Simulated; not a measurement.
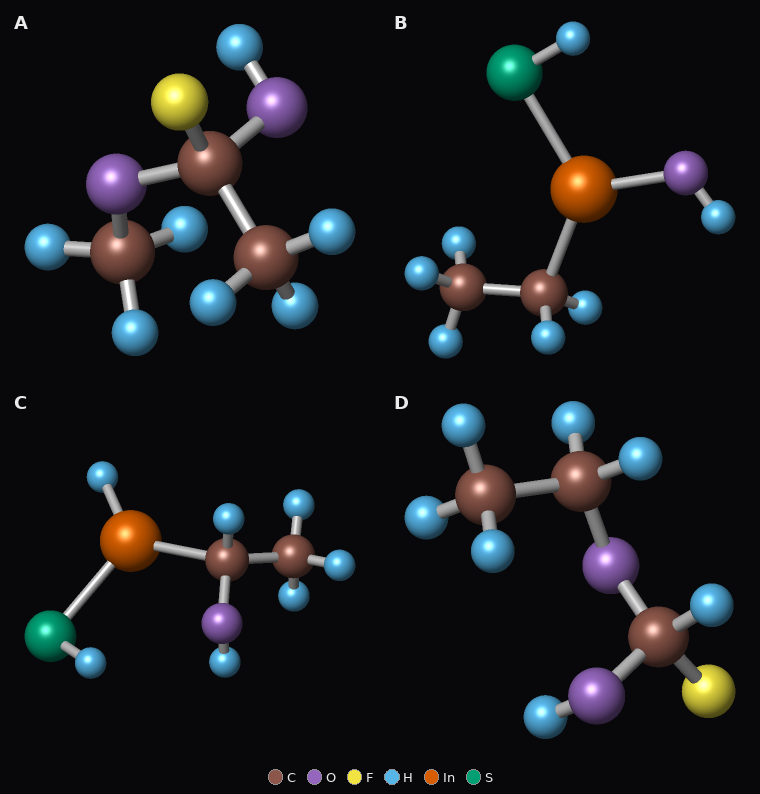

Source: calculation with the program.

```xyz
12
charge 0, multiplicity 1
C    -0.5346    0.0124    1.5969
C     0.4574   -0.2402    0.4790
O     1.2939    0.8775    0.2416
In   -0.4814   -0.9219   -1.3915
S     0.2150    0.4976   -3.1956
H    -1.2565    0.7934    1.3367
H    -0.0123    0.3337    2.5047
H    -1.1014   -0.8932    1.8298
H     1.1389   -1.0401    0.7796
H     0.7398    1.6408    0.0552
H    -1.5879   -2.1655   -1.8186
H     1.1292    1.1056   -2.4180
```

Which panel shows the molecule in this file?

Answer. C. The file holds C2H7InOS, `C[C@H](O)[InH][SH]`.

Cost: 3 of the runs behind this needed 11 to 78 s of wall time each, on 2 threads of AMD EPYC 7R13, plus one NVIDIA H100 GPU for 2 of the runs. Shared hosts and GPUs; development build.
